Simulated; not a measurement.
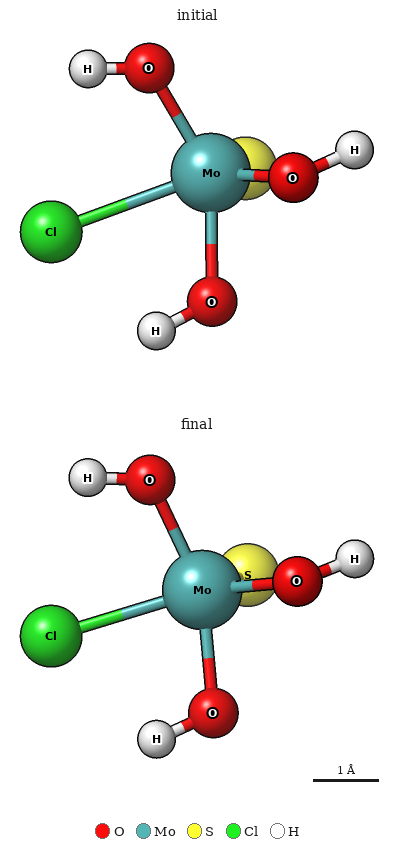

The structure of MoH₃SO₃Cl before (top) and after (bottom) a relaxation, at one scale.

The picture is a ball-and-stick view, seen face on.

Computed with RKS B2GP-PLYP/def2-SVP.

Input
```yaml
crystal:
  periodic: [false, false, false]
  atoms:
    - {symbol: O, position_ang: [1.989235, 0.221014, 0.051648]}
    - {symbol: Mo, position_ang: [0.110063, 0.143685, -0.312193]}
    - {symbol: O, position_ang: [-1.677417, -0.302226, 0.451485]}
    - {symbol: O, position_ang: [-0.142233, -1.265020, -1.157895]}
    - {symbol: S, position_ang: [-0.377790, 1.773883, -1.288473]}
    - {symbol: Cl, position_ang: [0.044465, 0.845300, 2.209991]}
    - {symbol: H, position_ang: [2.294854, 0.423757, 0.920987]}
    - {symbol: H, position_ang: [-1.767670, -0.342243, 1.453969]}
    - {symbol: H, position_ang: [-0.099485, -1.270367, -2.220981]}
basis:
  gaussian: {orbitals: def2-SVP, fitting: {mean_field: def2-universal-jkfit}}
hamiltonian: {xc: {name: B2GP-PLYP}}
relax: {f_tol: 0.001, max_steps: 2}
output: {forces: true}
```

Command:
```bash
dft run in.yaml --threads 4 --pin off --events-out ev --progress --plain --max-ram 11315MiB
```

What changed between the two?

The relaxation stopped without meeting its thresholds, so the last structure isn't shown to be converged. The input was poor on purpose: steps. After 1 geometry step the energy has fallen by 1.949 eV. Largest force component: 12 eV/Å at the start, 2.9 eV/Å at the end. The largest move after the best rigid fit is that of Mo2, 0.19 Å. By element the largest moves are Mo 0.19 Å, O 0.12 Å, S 0.11 Å, Cl 0.07 Å, H 0.04 Å. Near-neighbour distances that change, for instance: Mo2–S5 1.962 → 2.188 Å, Mo2–Cl6 2.619 → 2.434 Å, Mo2–O4 1.662 → 1.809 Å, Mo2–O3 1.994 → 1.913 Å. Bond angles that change, for instance: O4–Mo2–Cl6 135.5° → 145.4°, O1–Mo2–O3 144.6° → 154.3°, O4–Mo2–S5 114.4° → 106.3°. The run took 16 s on 4 threads of Arm Neoverse V2 (shared host).
